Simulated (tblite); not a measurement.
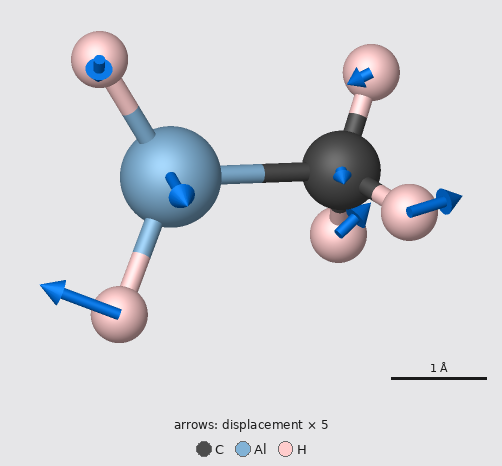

This is a relaxation of CH5Al. The starting structure is drawn; blue arrows show the displacements, 5 times their true length. The two geometries are superimposed by the best rigid fit.

Style: ball-and-stick. Shown at a tilt.

Theory: tblite 0.8.0, GFN2-xTB geometry optimisation, gas phase. 

What did the optimiser do to the structure, and how much energy did it gain?

Answer. After 39 geometry steps the energy has fallen by 14.3 kJ/mol. An H atom moves most after the best rigid fit: 0.18 Å. Largest moves by element: H 0.18 Å, Al 0.14 Å, C 0.04 Å. Among the contacts that change: Al–H 1.598 → 1.551 Å, Al–C 1.969 → 1.985 Å, C–H 1.108 → 1.097 Å. Bond angles that change, for instance: C–Al–H 116.4° → 124.2°, H–C–H 113.7° → 106.6°, Al–C–H 106.4° → 112.9°.

Run time: a run of the GFN2-xTB geometry optimisation behind this (7 atoms in its input) took 0.07 s (wall time) on one thread of Arm Neoverse V2, with a peak memory of 0.18 GiB. The host was shared, so the time is rough.
